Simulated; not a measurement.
# CaI2 monolayer (1T): phonons and vibrational spectra, part 2 of 3

Aim: the vibrations of CaI2 monolayer (1T), their spectra, and whether the structure is stable.

DFT LDA, scalar-relativistic, plane waves, PAW; PAW set soft_1.

So far. Step 2 (Relaxation): The program solves this slab on a cell height of its own, 30.4 Å, in place of the one typed.

**3. Tight relaxation**

Phonons need a cell at rest on their own settings, so the relaxation is repeated with tight tolerances on forces and stress on the k mesh and occupations of the first response run.

input.yaml

```yaml
crystal:
  lattice:
    - [4.346275155, 0.0, 0.0]
    - [-2.1731375775, 3.763984696, 0.0]
    - [0.0, 0.0, 30.4]
  atoms:
    - { symbol: Ca, position: [0.0, 0.0, 0.3289473684] }
    - { symbol: I, position: [0.3333333333, 0.6666666667, 0.3866144174] }
    - { symbol: I, position: [0.6666666667, 0.3333333333, 0.2712803195] }
  periodic: [true, true, false]
kpoints:
  mp_grid: { grid: [6, 6, 1] }
hamiltonian:
  xc: lda
  pseudopotentials: { kind: paw, paw: { folder: soft_1 }, xc_functional: pbe }
scf:
  occupations: { method: fixed }
output:
  forces: true
  stress: true
  eigenvalues: true
  write_density: true
  write_potential: true
  elf: true
  volumetric_format: npy
relax:
  adjacent_minimum: "off"
  f_tol: 0.001
  max_steps: 60
  cell: { stress_2d_tol: 0.002 }
```

Started as:

```bash
dft run input.yaml --threads 4 --pin off --max-ram 16384MiB --backend cpu --events-out ev --progress --plain --runs-dir out
```

Numbers of over 12 decimals in the logs are rounded to 6 here.

The log of the run:

```text
[...]
Crystal: 3 atoms, lattice volume = 497.323 Å³
Basis set: ecut = 420 eV, 9779 PW (Γ)
Bands: 27, of which v1, the nominal top of the filled ones, is band 22 counted from 1 (21 counted from 0)
Symmetry: 12 space group operations
[...]
k-points: 7 of 36
[...]
--- Relaxed structure (2 steps of the walk, 2 accepted, 1 SCFs on fresh bases) ---
[...]
cell:  # Å, volume = 497.2837 Å³
    - [4.346103, 0.0, 0]
    - [-2.173051, 3.763835, 0]
    - [0, 0, 30.4]
  atoms:
    - { symbol: Ca, position: [0, 0, 0.328947] }
    - { symbol: I, position: [0.333333, 0.666667, 0.386606] }
    - { symbol: I, position: [0.666667, 0.333333, 0.271288] }
[key lines of the parts left out:]
SCF converged after 10 iterations
Free energy (F): -16489.313258 eV
Fermi energy:    -6.735821 eV
P = ½ c Tr σ = -0.0018 N/m
```

Elapsed: 13 s, on 4 threads of Arm Neoverse N1, shared host; peak memory 0.71 GiB; 48 s of CPU time.

Little changed from the start: no atom moved by 0.005 Å and no cell edge by 0.1 %.

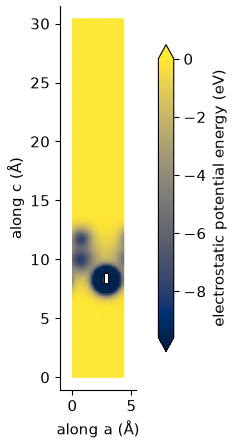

Electrostatic potential energy in the ac plane at fractional y = 0.333, with atoms of I within 0.2 Å of it. With pseudopotentials it is smooth inside the atoms' cores, unlike the true potential.

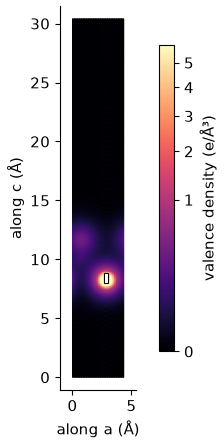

Valence density in the ac plane at fractional y = 0.333, with atoms of I within 0.2 Å of it. It is the smooth field of the valence electrons, not physical close to the nuclei. The colour scale is stretched toward low values.

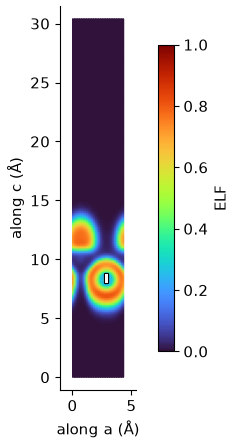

ELF in the ac plane at fractional y = 0.333, with atoms of I within 0.2 Å of it. It is the smooth field of the valence electrons, not physical close to the nuclei.

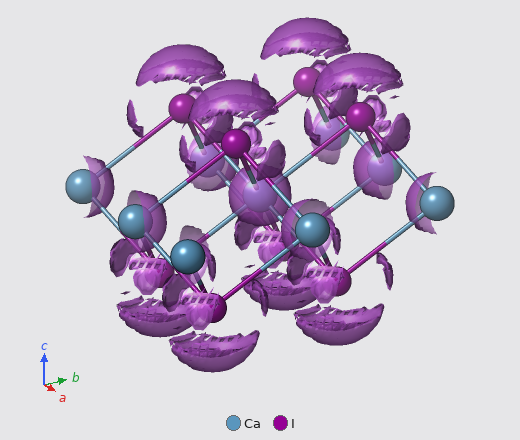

Surface of ELF = 0.78. 2×2×1 cells are drawn.

The largest force component left is 0.26 meV/Å, within the tolerances set.

**4. Modes at Γ**

The zone centre comes first: it holds the modes that light can see, as far as symmetry allows. The response to a homogeneous field gives the Born charges and the dielectric tensor, and its change with displacement the Raman tensors.

input.yaml, the sections that differ from step 3:

```yaml
crystal:
  lattice:
    - [4.3461027275, 0.0, 0.0]
    - [-2.1730513637, 3.7638353694, 0.0]
    - [0.0, 0.0, 30.4]
  atoms:
    - { symbol: Ca, position: [0.0, 0.0, 0.3289473684] }
    - { symbol: I, position: [0.3333333333, 0.6666666667, 0.3866063898] }
    - { symbol: I, position: [0.6666666667, 0.3333333333, 0.2712883471] }
  periodic: [true, true, false]
output:
  eigenvalues: true
phonons:
  method: dfpt
  dielectric: true
  raman: true
# kpoints, hamiltonian, scf: as in step 3
# relax: removed
```

The log of the run:

```text
Warning: phonons.dielectric: true without phonons.rigid_motions: the static dielectric tensor ε⁰ will be withheld (ε∞, Z* and the rows of modes are given); for a crystal or a slab, whose only rigid motions are the translations, set phonons.rigid_motions: translations
Warning: crystal.symmetry: narrowed to the stabiliser of the run's FFT grids — unitary ops 12 → 6. A phonons.method: dfpt run fills in the rows of the dynamical matrix that it does not solve by its symmetry operations, which is exact only for operations that map its FFT grids onto themselves: filled in by any other, the frequencies could depend on the order in which like atoms are typed, or, by more than the grids' own error, on where the crystal sits among the grids' points. Excluded: 6 operations. The run can therefore solve more perturbations, solve them on more k-points, or both, and cost more. [rest of the remark cut]
[...]
Crystal: 3 atoms, lattice volume = 497.284 Å³
Basis set: ecut = 420 eV, 9779 PW (Γ), exchange–correlation on 60×60×432 points (8 copies of the dense FFT grid, shifted against one another)
Bands: 27, of which v1, the nominal top of the filled ones, is band 22 counted from 1 (21 counted from 0)
Symmetry: 12 space group operations
k-points: 13 of 36 (irreducible under 2 space group operations, time reversal used)
[...]
SCF iter  10: F=-16489.313242 eV  HF=-16489.313242 eV  |F-HF|=8.37e-11  |Δ(HF+E_count)|=  2.33e-10  Δρ=4.36e-8  dr2=7.35e-12  ethr=1.00e-12  ⟨swp⟩=33.0  Hψ=4322  notcnv=0
SCF 1 converged in 10 iterations: F = -16489.313242 eV  dr2 = 7.35e-12
[...]
DFPT response loops at Γ: preconditioner auto → none (the input reference at scf.mixing.eps_inf says where Resta's filter doesn't serve); β = 0.50; Broyden in place of MSR1
── the response to a field inside a basis, on 8×8×1 k-points: an SCF that follows is theirs, and a resumed run solves both again ──
Bands: 23, of which v1, the nominal top of the filled ones, is band 22 counted from 1 (21 counted from 0)
k-points: 20 of 64 (irreducible under 2 space group operations, time reversal used)
[...]
Eigensolver: Dense (20 Hₖ)
SCF iter   1: F=—  HF=-16489.295959 eV  |F-HF|=—  |Δ(HF+E_count)|=         —  Δρ=5.35e-5  dr2=4.89e-6  ethr=1.00e-1
[...]
SCF iter   6: F=-16489.295962 eV  HF=-16489.295962 eV  |F-HF|=5.46e-11  |Δ(HF+E_count)|=  2.47e-10  Δρ=4.98e-8  dr2=7.82e-12  ethr=1.00e-12
SCF 1 converged in 6 iterations: F = -16489.295962 eV  dr2 = 7.82e-12
[...]
SCF converged after 10 iterations
Free energy (F): -16489.313242 eV
[...]
Internal energy: -16489.313242 eV  (E = F + TS)
E sigma→0 (E₀):  -16489.313242 eV
Fermi energy:    -6.735833 eV
[...]
--- Band table (eV; the first three rows and the last of 13) ---
  k-point 0: bands = [... 18 lower, -7.4791, -7.2935, -6.7358, -6.7358, -2.3260, -2.2468, -2.2468, -1.8807, ... 1 higher]
  k-point 1: bands = [... 18 lower, -7.5094, -7.4664, -7.1039, -6.9392, -2.5674, -1.9364, -1.9243, -1.5073, ... 1 higher]
  k-point 2: bands = [... 18 lower, -8.0435, -7.5616, -7.3105, -7.2949, -3.0154, -1.5353, -1.3870, -1.0010, ... 1 higher]
  k-point 12: bands = [... 18 lower, -8.0059, -7.8027, -7.7127, -7.4870, -2.6440, -1.7019, -1.2272, -0.8779, ... 1 higher]
--- Phonons (Γ-DFPT): 6 representative perturbations + reference, on 13 of 36 k-points (Σ response iterations 25) ---
  ASR residual: 8.319e-5 → 0.000e0 eV/Å²; symmetrization residual: 1.192e-5 eV/Å²
  The last average, over the group as it would stand without the narrowing to the FFT grids, took up to 8.065e-6 eV/Å² of the zone centre's force constants
  ASR residual per site (eV/Å²): 6.67e-5 8.32e-5 8.22e-5
  Γ frequencies (cm⁻¹): 0.00 0.00 0.00 71.48 71.48 92.07 166.94 166.94 234.77
  ε∞ (high-frequency dielectric tensor):
        1.707028     0.000000     0.000000
        0.000000     1.707028    -0.000000
        0.000000    -0.000000     1.170214
  α∞ (the layer's polarisability for a field applied outside it; Å, Gaussian; ε∞ is over the cell's 30.400 Å):
        1.710410     0.000000     0.000000
        0.000000     1.710410    -0.000000
        0.000000    -0.000000     0.411775
  ε⁰ (static dielectric tensor): not given — the deck does not say what the cell's rigid motions are, and on a molecule in a box or a wire the rigid rotations would enter the sum over the modes at Γ. For a crystal or a slab, whose only rigid motions are the translations, set phonons.rigid_motions: translations.
  Born effective charges Z* (e; rows j = field, columns β = displacement):
    site 0:
         2.42152    0.00000    0.00000
         0.00000    2.42152    0.00000
        -0.00000    0.00000    0.41197
    site 1:
        -1.21076   -0.00000   -0.00000
         0.00000   -1.21076   -0.00000
         0.00000   -0.00000   -0.20598
    site 2:
        -1.21076   -0.00000    0.00000
        -0.00000   -1.21076   -0.00000
         0.00000   -0.00000   -0.20598
  Z* charge neutrality: 2.113e-3 e pre-enforcement
  solved inside a basis spanned on kpoints, on 8×8×1 k-points: ε∞ is read to err by 3.9e-3, Z* by 1.9e-2 e (field_mesh: kpoints solves on kpoints); Z* is corrected for what the basis lacks
  Raman tensors (in the event stream and the table raman_tensors.tsv): an entry may err by 2.6e-1 Å², one of the second-order susceptibility by 3.5e-21 pm/V (basis, points and sum rule); their sum over the sites missed zero by 2.220e-16 Å² ahead of its enforcement
  optical modes at Γ without the LO–TO term, one row a degenerate level:
      ω (cm⁻¹)  modes    IR ((D/Å)²/amu)  static Raman (Å⁴/amu)  depolarisation
         71.48      2             0.0000                 1.3751           0.750
         92.07      1             0.0000                 1.3071           0.009
        166.94      2             7.8169                 0.0000               —
        234.77      1             0.1131                 0.0000               —
```

It took 7.8 min on 4 threads; peak memory 3 GiB; 30 min of CPU time.

In the SCF lines HF is the Harris–Foulkes energy and dr2 the Hartree energy of the density residual, in eV; the loop may stop once dr2 is under the threshold and the program's other checks hold. Hψ counts applications of the Hamiltonian.

This step gave:

```
sum-rule residual before enforcement                    : 8.32e-5 eV/Å²
miss of the charge sum rule                             : 0.002113 e
estimated error of the dielectric tensor                : 0.003865
estimated error of the Born charges                     : 0.01874 e
point group                                             : -3m
highest optical mode at the zone centre (no LO-TO term) : 234.8 cm⁻¹
lowest optical zone-centre mode                         : 71.48 cm⁻¹
largest Born charge (third of the trace)                : 1.752 e
```

Without the LO-TO term. Patterns of degenerate modes are one choice out of their space. The modes at Γ (shares of kinetic energy by element, %):

| mode | frequency (cm⁻¹) | symmetry | Ca % | I % |
| --- | --- | --- | --- | --- |
| 1 | 0.0 | acoustic | 14 | 86 |
| 2 | 0.0 | acoustic | 14 | 86 |
| 3 | 0.0 | acoustic | 14 | 86 |
| 4 | 71.5 | Eg | 0 | 100 |
| 5 | 71.5 | Eg | 0 | 100 |
| 6 | 92.1 | A1g | 0 | 100 |
| 7 | 166.9 | Eu | 86 | 14 |
| 8 | 166.9 | Eu | 86 | 14 |
| 9 | 234.8 | A2u | 86 | 14 |

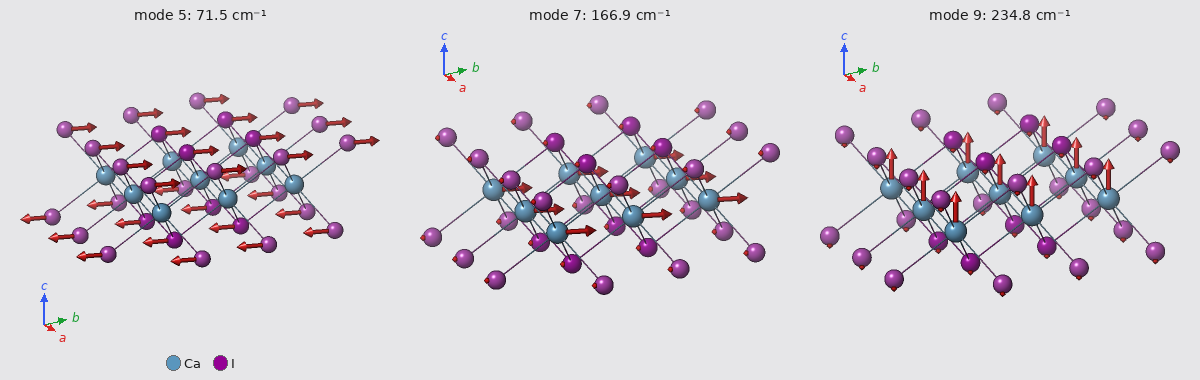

Displacement patterns of modes 5, 7 and 9 at Γ; arrows are exaggerated. 2×2×1 cells are drawn. Some periodic images of atoms are drawn too.

High-frequency dielectric tensor, averaged over the cell of height 30.4 Å or as lengthened by the program, vacuum included. Tensor:

|  | x | y | z |
| --- | --- | --- | --- |
| x | 1.707 | 0 | 0 |
| y | 0 | 1.707 | 0 |
| z | 0 | 0 | 1.17 |

Born charge (rows field, columns displacement) (e), principal values of the symmetric part by kind of site:

| atom | atoms with these values | low | middle | high | mean |
| --- | --- | --- | --- | --- | --- |
| Ca1 | 1 | 0.41 | 2.42 | 2.42 | 1.75 |
| I2 | 2 | -1.21 | -1.21 | -0.21 | -0.88 |

In full for I2:

```
-1.21  0.00  0.00
 0.00 -1.21  0.00
 0.00  0.00 -0.21
```

Transverse modes. Lines of the infrared spectrum (strongest = 100):

| position (cm⁻¹) | label | relative intensity |
| --- | --- | --- |
| 72 | Eg | 0.0 |
| 92 | A1g | 0.0 |
| 167 | Eu | 100 |
| 235 | A2u | 1.4 |

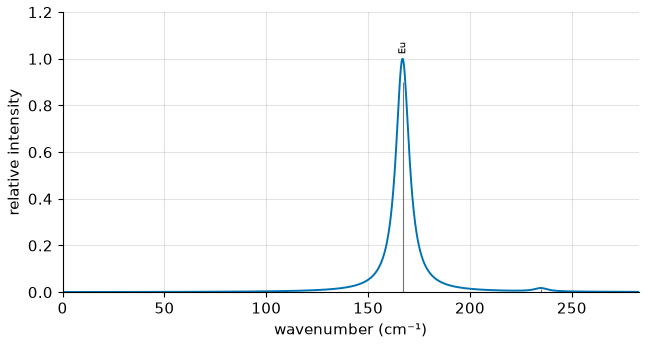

The infrared spectrum, broadened with Lorentzians of width 8 cm⁻¹; bars mark the lines.

Activity x (w_L - w)^4 (n + 1)/w, 532 nm, 300 K. Lines of the Raman spectrum (strongest = 100):

| position (cm⁻¹) | label | relative intensity |
| --- | --- | --- |
| 72 | Eg | 100 |
| 92 | A1g | 60 |
| 167 | Eu | 0.0 |
| 235 | A2u | 0.0 |

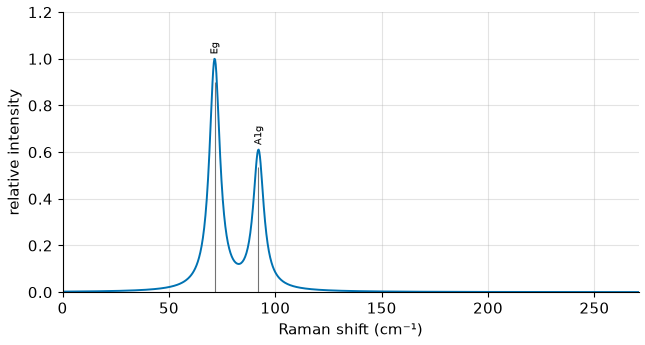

The Raman spectrum, broadened with Lorentzians of width 6 cm⁻¹; bars mark the lines.

Before it was imposed, the acoustic sum rule was missed by 8.3e-5 eV/Å² and the charge sum rule by 0.0021 e. Small misses are needed for a sound result but don't prove that mesh and cutoff are converged. The lowest optical mode is real, 71.5 cm⁻¹.

(Part 2 of 3 ends here.)

[Logs are printed without paths, hosts, clocks, repeated set-up lines and the standing remarks that a program may print on its own settings, such as how far it seeks lower states.]

[Hosts, paths, dates, database ids (printed as entryN), source tags and the programs' standing remarks are cut or masked in the printed files.]
